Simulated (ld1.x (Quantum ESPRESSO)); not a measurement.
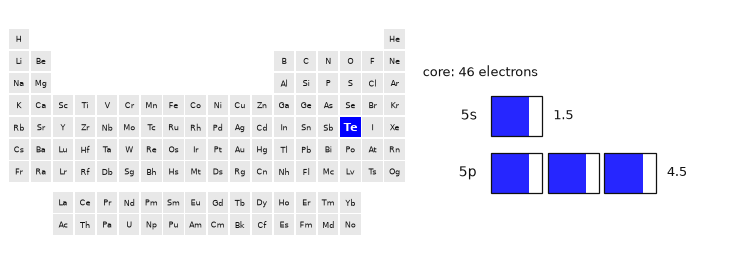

Fig. 1: Left, the place of tellurium in the periodic table; right, the valence shells of the reference configuration: a box for each of the 2l + 1 orbitals, shaded by the share of the shell that is filled, with the electron count at the right.

Run report: Te, pseudopotential generation

- system: tellurium (Te, Z = 52), core [Kr] 4d10, reference valence 5s1.5 5p4.5, valence charge 6.
- method: ultrasoft potential, PBE, scalar-relativistic, made with ld1.x (Quantum ESPRESSO) 7.5

**Input**
```
 &input
   title='Te', zed=52., rel=1, dft='PBE', iswitch=3,
   config='[Kr] 4d10 5s1.5 5p4.5 5d-2',
   nld=3, rlderiv=3.10, eminld=-3.0, emaxld=5.0, deld=0.02
 /
 &inputp
   pseudotype=3, tm=.true., lloc=-1, rcloc=1.85,
   nlcc=.false.,
   which_augfun='PSQ', rmatch_augfun_nc=.true.,
   file_pseudopw='Te.UPF', file_wfcaegen='ae.wfc', file_wfcncgen='nc.wfc', file_beta='beta', file_chi='chi', file_wfcusgen='us.wfc'
 /
5
5S  1  0   1.50   0.00  1.35  1.80  0.0
5S  1  0   0.00   2.00  1.35  1.80  0.0
5P  2  1   4.50   0.00  1.95  2.15  0.0
5P  2  1   0.00   2.60  1.95  2.15  0.0
5D  3  2  -2.00   0.30  1.75  2.84  0.0
 &test
   configts(1)='5s1.5 5p4.5'
 /
```

**Input of the test run**
```
 &input
   title='Te', zed=52., rel=1, dft='PBE', iswitch=2,
   config='[Kr] 4d10 5s1.5 5p4.5 5d-2'
 /
 &test
   file_pseudo='Te.UPF', nconf=8,
   configts(1)='5s1.5 5p4.5',
   configts(2)='5s2 5p4',
   configts(3)='5s2 5p3',
   configts(4)='5s2 5p2',
   configts(5)='5s2 5p1',
   configts(6)='5s2 5p4.3',
   configts(7)='5s2 5p0',
   configts(8)='5s1 5p5'
 /
```

Hardware: 1 CPU thread, shared host.

Run as:
```bash
ld1.x < Te.in > Te.out
```

**The program's output**
```
     Program LD1 v.7.5

     !!!!!!!!!!!!!!!!!!! WARNING !!!!!!!!!!!!!!!!!!!!!!!
     Message from routine ld1_readin:
     US requires at least two energies per channel 5D
     !!!!!!!!!!!!!!!!!!!!!!!!!!!!!!!!!!!!!!!!!!!!!!!!!!!
     --------------------------- All-electron run ----------------------------

     Te
     scalar relativistic calculation

     atomic number is 52.00
     dft =PBE   lsd =0 sic =0 latt =0  beta=0.20 tr2=1.0E-14
     Exchange-correlation= PBE
                           (   1   4   3   4   0   0   0)
     mesh =1245 r(mesh) =  99.36066 a.u. xmin = -7.00 dx = 0.01250
     1 Ry =  13.60569312 eV, c = 137.03599908

     n l     nl                  e(Ry)          e(Ha)          e(eV)
     1 0     1S 1( 2.00)     -2324.7642     -1162.3821    -31630.0284
     2 0     2S 1( 2.00)      -356.5459      -178.2730     -4851.0546
     2 1     2P 1( 6.00)      -320.0647      -160.0324     -4354.7026
     3 0     3S 1( 2.00)       -70.9968       -35.4984      -965.9604
     3 1     3P 1( 6.00)       -59.1395       -29.5697      -804.6339
     4 0     4S 1( 2.00)       -12.1347        -6.0674      -165.1017
     4 1     4P 1( 6.00)        -8.4610        -4.2305      -115.1179
     3 2     3D 1(10.00)       -41.2162       -20.6081      -560.7745
     4 2     4D 1(10.00)        -3.1114        -1.5557       -42.3331
     5 0     5S 1( 1.50)        -1.1384        -0.5692       -15.4893
     5 1     5P 1( 4.50)        -0.4581        -0.2291        -6.2329

     final scf error:  4.7E-15 reached in  25 iterations

     Etot =  -13588.631445 Ry,   -6794.315723 Ha, -184882.749408 eV

     Ekin =   14237.748869 Ry,    7118.874434 Ha,  193714.441872 eV
     Encl =  -32869.248073 Ry,  -16434.624037 Ha, -447208.902470 eV
     Eh   =    5393.850233 Ry,    2696.925117 Ha,   73387.071026 eV
     Exc  =    -350.982474 Ry,    -175.491237 Ha,   -4775.359837 eV

     normalization and overlap integrals

     s(1S/1S) =  1.000000  <r> =   0.0278  <r2> =    0.0010  r(max) =   0.0178
     s(2S/2S) =  1.000000  <r> =   0.1198  <r2> =    0.0169  r(max) =   0.1014
     s(2P/2P) =  1.000000  <r> =   0.1048  <r2> =    0.0134  r(max) =   0.0810
     s(3S/3S) =  1.000000  <r> =   0.3221  <r2> =    0.1186  r(max) =   0.2934
     s(3P/3P) =  1.000000  <r> =   0.3202  <r2> =    0.1189  r(max) =   0.2861
     s(4S/4S) =  1.000000  <r> =   0.7646  <r2> =    0.6606  r(max) =   0.7038
     s(4P/4P) =  1.000000  <r> =   0.8209  <r2> =    0.7685  r(max) =   0.7399
     s(3D/3D) =  1.000000  <r> =   0.2968  <r2> =    0.1043  r(max) =   0.2372
     s(4D/4D) =  1.000000  <r> =   0.9708  <r2> =    1.1080  r(max) =   0.8076
     s(5S/5S) =  1.000000  <r> =   2.0759  <r2> =    4.8939  r(max) =   1.7972
     s(5P/5P) =  1.000000  <r> =   2.6444  <r2> =    8.1043  r(max) =   2.1679

     ------------------------ End of All-electron run ------------------------

     --------------------- Generating US pseudopotential ---------------------

      Generating local potential from pseudized AE potential:
      Matching radius rcloc =   1.8500

      Local pseudo, rcloc= 1.866 Estimated cut-off energy=     7.12 Ry
      Wfc-us  5S rcutus= 1.820  Estimated cut-off energy=    13.51 Ry
      Wfc-us  5S rcutus= 1.820  Estimated cut-off energy=    19.08 Ry
      Wfc-us  5P rcutus= 2.168  Estimated cut-off energy=    15.94 Ry
      Wfc-us  5P rcutus= 2.168  Estimated cut-off energy=    23.95 Ry
      Wfc-us  5D rcutus= 2.854  Estimated cut-off energy=    13.26 Ry

     Q pseudized with Bessel functions
     Expected ecutrho=     131.3090 due to l1=  0   l2=  2

     ------------------- End of pseudopotential generation -------------------

     --------------------------- All-electron run ----------------------------

     Te
     scalar relativistic calculation

     atomic number is 52.00
     dft =PBE   lsd =0 sic =0 latt =0  beta=0.20 tr2=1.0E-14
     Exchange-correlation= PBE
                           (   1   4   3   4   0   0   0)
     mesh =1245 r(mesh) =  99.36066 a.u. xmin = -7.00 dx = 0.01250
     1 Ry =  13.60569312 eV, c = 137.03599908

     n l     nl                  e(Ry)          e(Ha)          e(eV)
     1 0     1S 1( 2.00)     -2324.7642     -1162.3821    -31630.0284
     2 0     2S 1( 2.00)      -356.5459      -178.2730     -4851.0546
     2 1     2P 1( 6.00)      -320.0647      -160.0324     -4354.7026
     3 0     3S 1( 2.00)       -70.9968       -35.4984      -965.9604
     3 1     3P 1( 6.00)       -59.1395       -29.5697      -804.6339
     4 0     4S 1( 2.00)       -12.1347        -6.0674      -165.1017
     4 1     4P 1( 6.00)        -8.4610        -4.2305      -115.1179
     3 2     3D 1(10.00)       -41.2162       -20.6081      -560.7745
     4 2     4D 1(10.00)        -3.1114        -1.5557       -42.3331
     5 0     5S 1( 1.50)        -1.1384        -0.5692       -15.4893
     5 1     5P 1( 4.50)        -0.4581        -0.2291        -6.2329

     final scf error:  4.7E-15 reached in  25 iterations

     Etot =  -13588.631445 Ry,   -6794.315723 Ha, -184882.749408 eV

     Ekin =   14237.748869 Ry,    7118.874434 Ha,  193714.441872 eV
     Encl =  -32869.248073 Ry,  -16434.624037 Ha, -447208.902470 eV
     Eh   =    5393.850233 Ry,    2696.925117 Ha,   73387.071026 eV
     Exc  =    -350.982474 Ry,    -175.491237 Ha,   -4775.359837 eV

     normalization and overlap integrals

     s(1S/1S) =  1.000000  <r> =   0.0278  <r2> =    0.0010  r(max) =   0.0178
     s(2S/2S) =  1.000000  <r> =   0.1198  <r2> =    0.0169  r(max) =   0.1014
     s(2P/2P) =  1.000000  <r> =   0.1048  <r2> =    0.0134  r(max) =   0.0810
     s(3S/3S) =  1.000000  <r> =   0.3221  <r2> =    0.1186  r(max) =   0.2934
     s(3P/3P) =  1.000000  <r> =   0.3202  <r2> =    0.1189  r(max) =   0.2861
     s(4S/4S) =  1.000000  <r> =   0.7646  <r2> =    0.6606  r(max) =   0.7038
     s(4P/4P) =  1.000000  <r> =   0.8209  <r2> =    0.7685  r(max) =   0.7399
     s(3D/3D) =  1.000000  <r> =   0.2968  <r2> =    0.1043  r(max) =   0.2372
     s(4D/4D) =  1.000000  <r> =   0.9708  <r2> =    1.1080  r(max) =   0.8076
     s(5S/5S) =  1.000000  <r> =   2.0759  <r2> =    4.8939  r(max) =   1.7972
     s(5P/5P) =  1.000000  <r> =   2.6444  <r2> =    8.1043  r(max) =   2.1679

     ------------------------ End of All-electron run ------------------------

     Computing logarithmic derivative in   3.09574
     Computing logarithmic derivative in   3.09574
     Computing the partial wave expansion
     R is outside the sphere for l=    0 j= 0.00
     R is outside the sphere for l=    0 j= 0.00
     R is outside the sphere for l=    1 j= 0.00
     R is outside the sphere for l=    1 j= 0.00
     R is outside the sphere for l=    2 j= 0.00

     ---------------------- Testing the pseudopotential ----------------------

     Te
     scalar relativistic calculation

     atomic number is 52.00   valence charge is  6.00
     dft =PBE   lsd =0 sic =0 latt =0  beta=0.20 tr2=1.0E-14
     mesh =1245 r(mesh) =  99.36066 xmin = -7.00 dx = 0.01250

     n l     nl             e AE (Ry)        e PS (Ry)    De AE-PS (Ry)
     1 0     5S   1( 1.50)       -1.13844       -1.13845        0.00001
     2 1     5P   1( 4.50)       -0.45811       -0.45811        0.00000

     eps = 2.1E-15  iter =  4

     Etot =  -13588.631445 Ry,   -6794.315723 Ha, -184882.749408 eV
     Etotps =   -15.828955 Ry,      -7.914477 Ha,    -215.363902 eV

     Ekin =       5.124026 Ry,       2.562013 Ha,      69.715921 eV
     Encl =     -34.572465 Ry,     -17.286232 Ha,    -470.382347 eV
     Ehrt =      13.049227 Ry,       6.524613 Ha,     177.543776 eV
     Ecxc =      -3.411602 Ry,      -1.705801 Ha,     -46.417216 eV
     Epseu=       3.981860 Ry,       1.990930 Ha,      54.175965 eV

     ---------------------- End of pseudopotential test ----------------------
```

**Output of the test run (extracts)**
```
     ---------------------- Testing the pseudopotential ----------------------

     Te
     scalar relativistic calculation

     atomic number is 52.00   valence charge is  6.00
     dft =PBE   lsd =0 sic =0 latt =0  beta=0.20 tr2=1.0E-14
     mesh =1245 r(mesh) =  99.36066 xmin = -7.00 dx = 0.01250

     n l     nl             e AE (Ry)        e PS (Ry)    De AE-PS (Ry)
     1 0     5S   1( 1.50)       -1.13844       -1.13845        0.00001
     2 1     5P   1( 4.50)       -0.45811       -0.45811        0.00000

     eps = 2.1E-15  iter =  4

     Etot =  -13588.631445 Ry,   -6794.315723 Ha, -184882.749408 eV
     Etotps =   -15.828955 Ry,      -7.914477 Ha,    -215.363902 eV

     Ekin =       5.124026 Ry,       2.562013 Ha,      69.715921 eV
     Encl =     -34.572465 Ry,     -17.286232 Ha,    -470.382347 eV
     Ehrt =      13.049227 Ry,       6.524613 Ha,     177.543776 eV
     Ecxc =      -3.411602 Ry,      -1.705801 Ha,     -46.417216 eV
     Epseu=       3.981860 Ry,       1.990930 Ha,      54.175965 eV

     ---------------------- End of pseudopotential test ----------------------

     ---------------------- Testing the pseudopotential ----------------------

     Te
     scalar relativistic calculation

     atomic number is 52.00   valence charge is  6.00
     dft =PBE   lsd =0 sic =0 latt =0  beta=0.20 tr2=1.0E-14
     mesh =1245 r(mesh) =  99.36066 xmin = -7.00 dx = 0.01250

     n l     nl             e AE (Ry)        e PS (Ry)    De AE-PS (Ry)
     1 0     5S   1( 2.00)       -1.11044       -1.10987       -0.00057
     2 1     5P   1( 4.00)       -0.43754       -0.43730       -0.00025

     eps = 7.4E-15  iter = 19

     Etot =  -13588.969734 Ry,   -6794.484867 Ha, -184887.352059 eV
     Etotps =   -16.167032 Ry,      -8.083516 Ha,    -219.963674 eV
     dEtot_ae =      -0.338289 Ry
     dEtot_ps =      -0.338077 Ry,   Delta E=      -0.000212 Ry

     Ekin =       4.871257 Ry,       2.435629 Ha,      66.276831 eV
     Encl =     -35.047991 Ry,     -17.523996 Ha,    -476.852217 eV
     Ehrt =      13.202428 Ry,       6.601214 Ha,     179.628178 eV
     Ecxc =      -3.462512 Ry,      -1.731256 Ha,     -47.109881 eV
     Epseu=       4.269787 Ry,       2.134894 Ha,      58.093414 eV

     ---------------------- End of pseudopotential test ----------------------

     ---------------------- Testing the pseudopotential ----------------------

     Te
     scalar relativistic calculation

     atomic number is 52.00   valence charge is  6.00
     dft =PBE   lsd =0 sic =0 latt =0  beta=0.20 tr2=1.0E-14
     mesh =1245 r(mesh) =  99.36066 xmin = -7.00 dx = 0.01250

     n l     nl             e AE (Ry)        e PS (Ry)    De AE-PS (Ry)
     1 0     5S   1( 2.00)       -1.72300       -1.72522        0.00222
     2 1     5P   1( 3.00)       -1.00564       -1.00579        0.00015

     eps = 3.1E-15  iter = 11

     Etot =  -13588.254684 Ry,   -6794.127342 Ha, -184877.623306 eV
     Etotps =   -15.452143 Ry,      -7.726072 Ha,    -210.237117 eV
     dEtot_ae =       0.376762 Ry
     dEtot_ps =       0.376812 Ry,   Delta E=      -0.000050 Ry

     Ekin =       4.460107 Ry,       2.230053 Ha,      60.682845 eV
     Encl =     -30.965857 Ry,     -15.482929 Ha,    -421.311953 eV
     Ehrt =       9.835707 Ry,       4.917853 Ha,     133.821607 eV
     Ecxc =      -2.951644 Ry,      -1.475822 Ha,     -40.159164 eV
     Epseu=       4.169545 Ry,       2.084772 Ha,      56.729549 eV

     ---------------------- End of pseudopotential test ----------------------
```

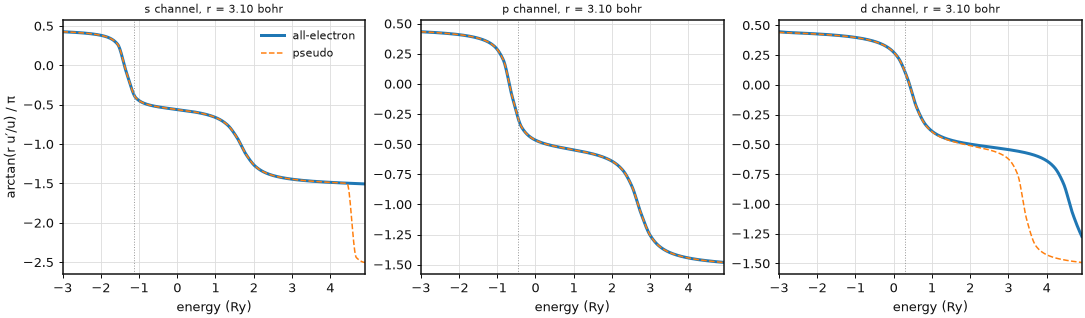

Fig. 2: Unwrapped phase arctan(r u′/u) in units of π against energy, all-electron (solid) and pseudo (dashed); the pseudo phase is matched to the all-electron one at the reference energy. Here u = r R(r). A near-vertical step is a level narrower than the spacing of the points behind the curves. The dotted line marks the reference energy of the channel.

- First channel to depart above its reference energy: the d channel: its phase error passes 0.05 rad 1.9 Ry above its reference energy, against 5.8 Ry for s.
- Range over which the phases agree within 0.05 rad: s: up to about 4.6 Ry; p: over the whole range drawn; d: up to about 2.2 Ry.

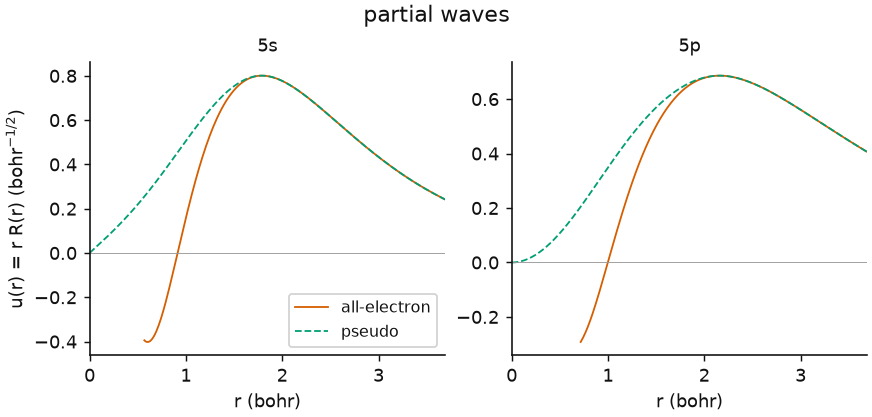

Fig. 3: Partial waves u(r) = r R(r), all-electron (solid) and pseudo (dashed). The innermost oscillations of some all-electron curves aren't drawn. Reference configuration 5s1.5 5p4.5.

- Matching radii: 5s at 1.80 bohr; 5p at 2.15 bohr. The curves merge smoothly, so the plot gives these only roughly.
- Nodes of the pseudo-waves: 5s has no node; 5p has no node.

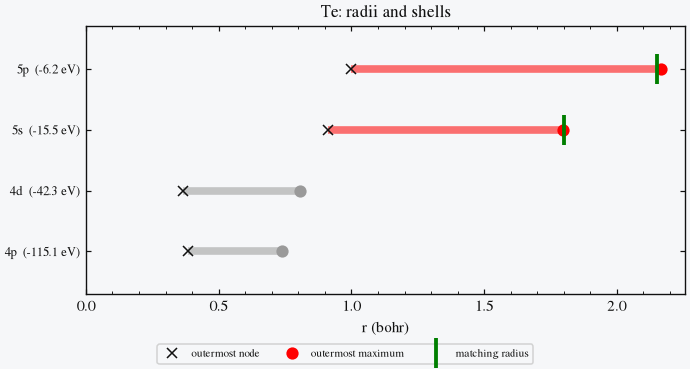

Fig. 4: Outer shells of the all-electron reference atom: each bar runs from the outermost node (or the nucleus) to the outermost maximum of u(r); the tick is the radius chosen for the pseudo-wave. Shells without a tick have no pseudo-wave of their own. Levels, nodes and maxima are from ld1.x, scalar-relativistic.

- Radii against the shells: 5s: 1.80 bohr, outside the maximum; 5p: 2.15 bohr, between node and maximum.

**Key numbers**

- outcome: generated
- cutoffs needed: 10 Ry and 21 Ry (the cutoffs, on a coarse ladder, from which the occupation-weighted sum of valence levels, in a spherical-Bessel basis at the reference potential, stays within 10 and 1 mRy of its value at 400 Ry); ghost states and empty shells don't enter this sum
- ghost test: no ghost state below the valence levels in the s, p, d, f channels (spherical-Bessel basis up to 400 Ry, 20 bohr box)
- configuration tests: test run stopped at test 3 of 7 (negative rho)
- lowest eigenvalue of the overlap operator S in a Bessel basis (separate test): 0.47 (s channel)
- density cutoff estimated by the generator: 131 Ry
- largest excitation error among the tests solved: -2.9 meV (all-electron minus pseudo) for 5s2 5p4
- range over which the phases arctan(r u′/u) at the test radius agree within 0.05 rad (a looser test near the poles than one of phase shifts): s: up to about 4.6 Ry; p: over the whole range computed; d: up to about 2.2 Ry
- wall time: 1.1 s
